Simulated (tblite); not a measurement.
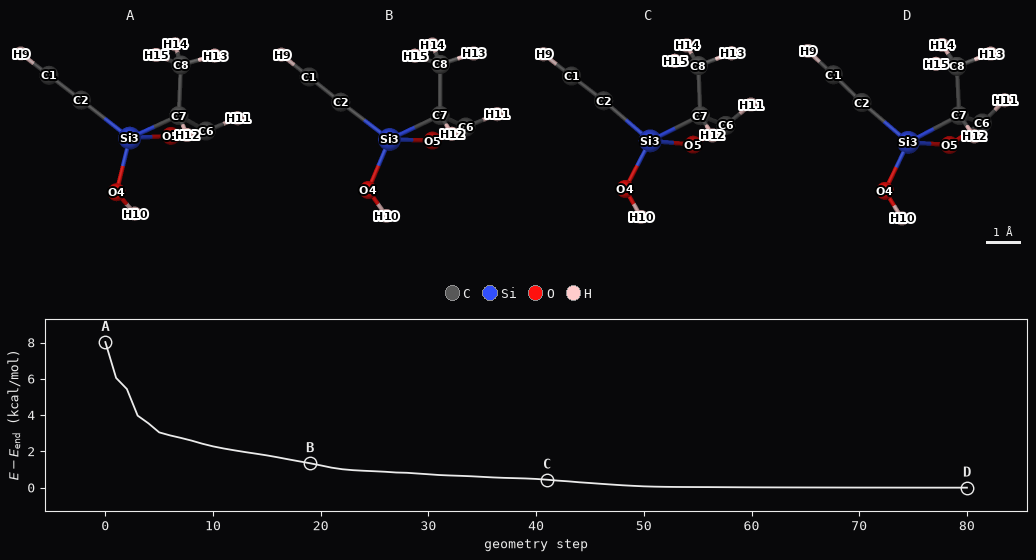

Frames of a relaxation of C₅H₇O₂Si (multiplicity 2), marked on the history of the run. A ball-and-stick model, seen at a tilt.

Method: GFN2-xTB geometry optimisation, gas phase in tblite. 

> Describe the path.

The largest move after the best rigid fit is that of H11, 0.68 Å. By element the largest moves are H 0.68 Å, C 0.31 Å, O 0.27 Å, Si 0.13 Å. Some distances before and after: Si3–C7 1.850 → 1.929 Å, Si3–O4 1.658 → 1.620 Å, Si3–O5 1.662 → 1.681 Å, C8–H13 1.107 → 1.089 Å. Among the angles between lasting bonds that change: O4–Si3–C7 116.6° → 126.1°, C2–Si3–O4 115.3° → 107.1°, O4–Si3–O5 108.4° → 114.3°. Among other motions, torsion angles change about Si3–O4 by about 25°. After 80 geometry steps the energy has fallen by 8.03 kcal/mol. From step 0 to 19: O and H atoms move most (0.27 Å), energy −6.68 kcal/mol. From step 19 to 41: H11 moves most (0.35 Å), energy −0.91 kcal/mol. From step 41 to 80: H9 moves most (0.28 Å), energy −0.44 kcal/mol.

```tsv
step	E − E(0), kcal/mol
0	0.00
1	-1.98
2	-2.59
3	-4.06
4	-4.48
5	-4.98
6	-5.14
7	-5.28
8	-5.43
9	-5.60
10	-5.75
14	-6.15
17	-6.47
21	-6.92
25	-7.12
28	-7.21
32	-7.35
36	-7.46
39	-7.52
43	-7.68
47	-7.85
51	-7.97
54	-7.99
58	-8.00
62	-8.01
65	-8.01
69	-8.02
73	-8.02
76	-8.02
80	-8.03
```

Run time: the GFN2-xTB geometry optimisation behind this (15 atoms in its input) needed 0.56 s of wall time on one thread of Arm Neoverse V1, with a peak memory of 0.18 GiB. The host was shared with other jobs.
